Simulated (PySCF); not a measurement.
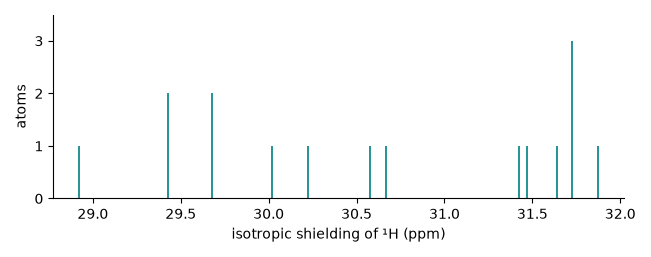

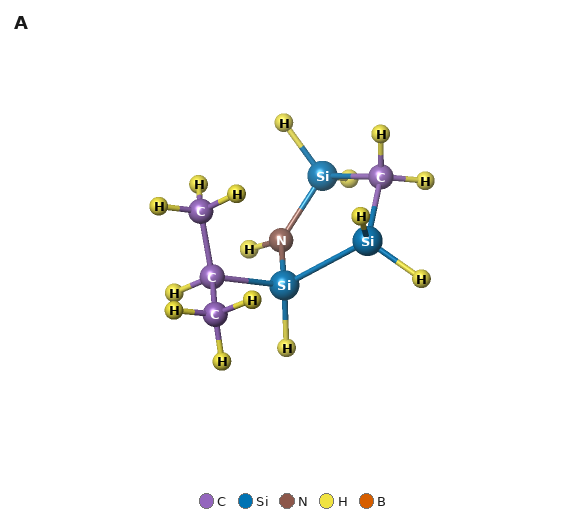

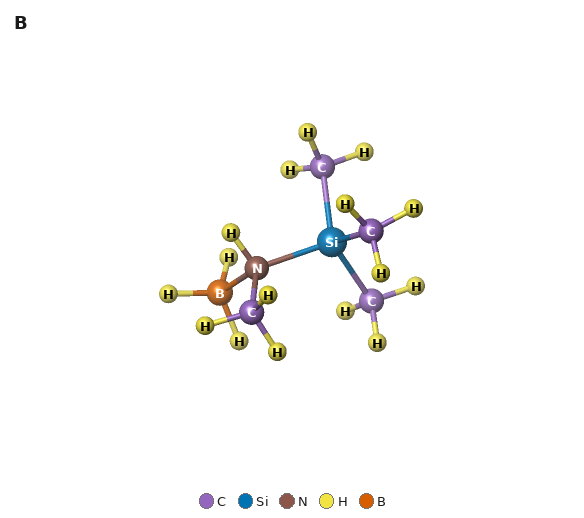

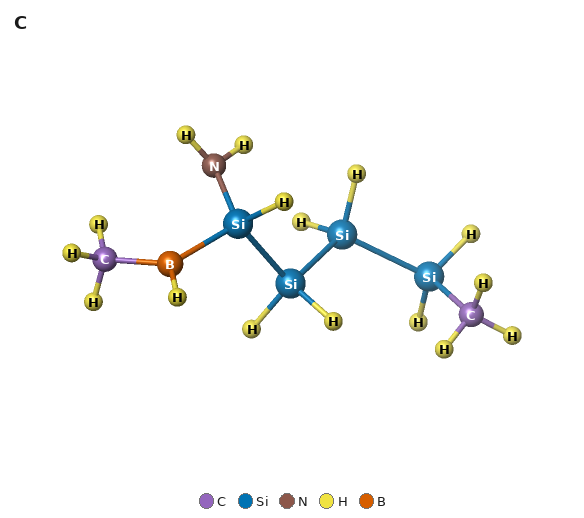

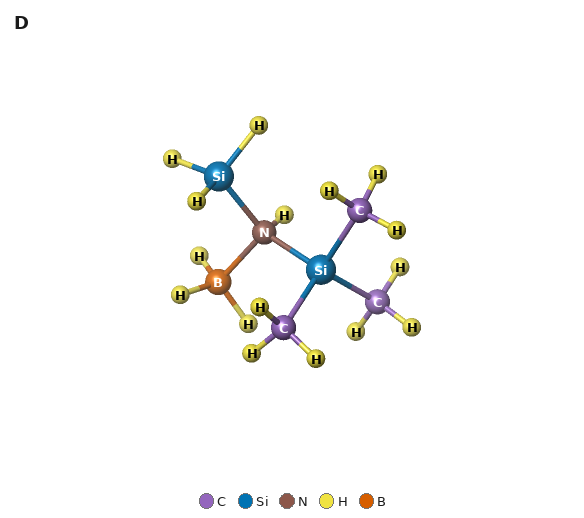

The sticks are computed shieldings of one of the molecules, for one fixed geometry (GFN2-xTB) with near-equal lines merged to their mean. Low shielding means a high chemical shift. Method: GIAO PBE0/pcSseg-1 NMR shielding, non-relativistic, gas phase (PySCF 2.14.0).

> Which molecule gives this pattern?

B, `[BH3-][N@@H+](C)[Si](C)(C)C`. Its 16 H atoms give lines at 28.92, 29.42 (2 atoms), 29.68 (2 atoms), 30.02, 30.23, 30.57, 30.67, 31.42, 31.47, 31.64, 31.72 (3 atoms), 31.87 ppm.

The geometry is semi-empirical. Around B, Si such bond lengths and angles can be off by a tenth of an ångström or more and by several degrees, and values that hang on the shape move with them.

Run times: 4 timed runs behind this (PBE0/pcSseg-1 NMR shielding; inputs of 23 to 24 atoms) needed 71 s to 1.9 min of wall time each, on one thread of Arm Neoverse N1. The hosts were shared, so the times are rough.
